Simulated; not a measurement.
# Band gap in an electric field: 1T-CaCl₂ bilayer, AA

Runs of 1T-CaCl₂ bilayer, AA, by PBE; each point is a run of its own.

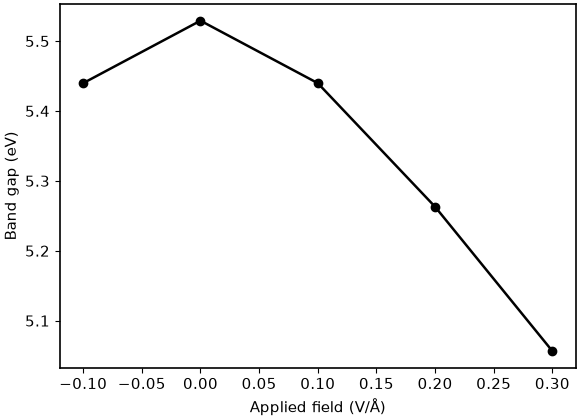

Without a field the gap is 5.53 eV; at 0.3 V/Å it is 5.06 eV.

Unless a measurement is named, the values are calculated.

Measured cost of this study's runs, whether or not they are used above (PBE-D3(BJ), CaCl2, 6 atoms, k-mesh 12×12×1, cutoff 420 eV), all on 2 threads of Intel Xeon at 2.50GHz (Skylake/Cascade Lake), shared host:

| run | runs | wall time |
| --- | --- | --- |
| SCF, bands and DOS | 1 | 46 s |
| SCF and bands | 4 | 46 to 53 s each |
